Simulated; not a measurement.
Input

```
crystal:
  lattice:
    - [3.1661503584, 0.0, 0.0]
    - [0.0, 3.1661503584, 0.0]
    - [0.0, 0.0, 9.536023195]
  atoms:
    - { symbol: Ta, position: [0.5, 0.5, 0.5] }
    - { symbol: W, position: [0.0, 0.0, 0.0] }
    - { symbol: W, position: [0.5, 0.5, 0.1652674463] }
    - { symbol: W, position: [0.0, 0.0, 0.3285636457] }
    - { symbol: W, position: [0.0, 0.0, 0.6714363543] }
    - { symbol: W, position: [0.5, 0.5, 0.8347325537] }
basis:
  ecutwfc: 420
kpoints:
  mp_grid: { grid: [12, 12, 4] }
hamiltonian:
  xc: pbe
scf:
  occupations: { method: gaussian, width: 0.1 }
output:
  forces: true
  stress: true
  eigenvalues: true
  write_density: true
  write_potential: true
  elf: true
  volumetric_format: npy
relax:
  adjacent_minimum: "off"
  f_tol: 0.01
  max_steps: 30
  cell: { stress_tol: 0.1, fix: [volume] }
```

Launched as:

```sh
dft run input.yaml --threads 1 --pin off --max-ram 2560MiB --backend cpu --events-out ev --progress --plain --runs-dir out
```

Below, planes, directions and counts refer to the conventional cell (a = 3.17 Å, b = 3.17 Å, c = 9.53 Å, α = 90.00°, β = 90.00°, γ = 90.00°).

Space group P4/mmm; a structure generated by program, which may or may not match a known phase; changed on purpose from its base cell (volume × 0.97, shape and atoms relaxed); computed pressure about 9 GPa in this cell; computed without spin polarisation.

The calculation used an electronic-structure code, DFT PBE, scalar-relativistic, plane waves, PAW.

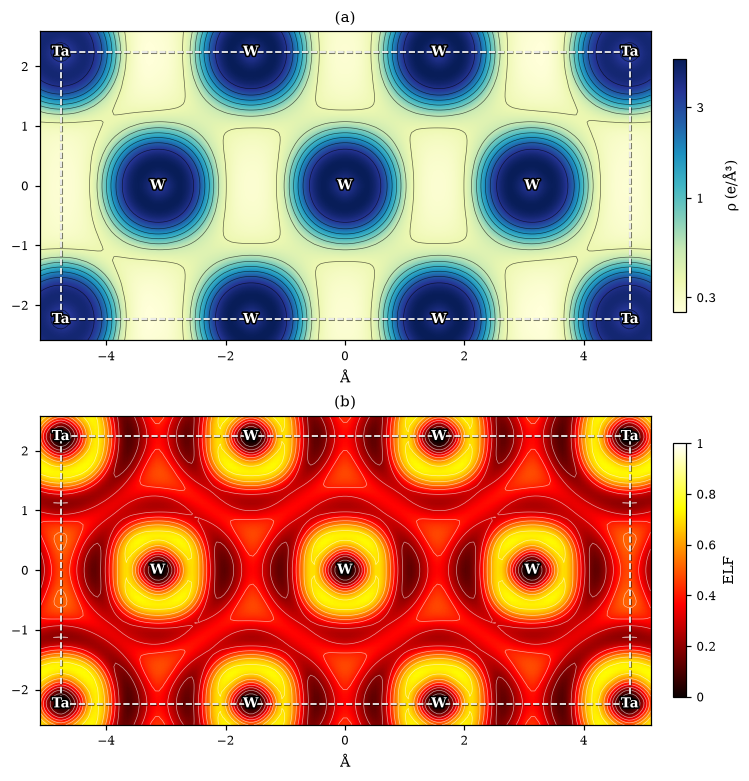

TaW$_{5}$. (a) valence pseudo-density; (b) electron localisation function on the (110) plane of the conventional cell.

The density is the valence pseudo-density of a PAW calculation; it isn't the true density close to the nuclei.

**What does the map show?**

Atoms in the plane: Ta and W.
W–W (2.73 Å): ρ at the midpoint is about 0.42 e/Å³; the ELF is about 0.40 at the midpoint.
Ta–W (2.77 Å): ρ is about 0.37 e/Å³ halfway; the ELF is about 0.35 at the midpoint.
Between the atoms the lowest density in this plane is 0.25 e/Å³.
The features right at Ta and W lie inside the PAW spheres, where the map follows smoothed inner orbitals and isn't to be read closely.

**Metal or insulator at this level of theory?**

It is metallic or semimetallic at this level of theory: no gap opens.

The PBE fixed-volume relaxation behind this (6 atoms in its input) took 2.5 min of wall time on one thread of Intel Xeon at 2.5 GHz (Skylake/Cascade Lake), with a peak memory of 0.6 GiB. The host was shared, so the time is rough. The program was a development build.
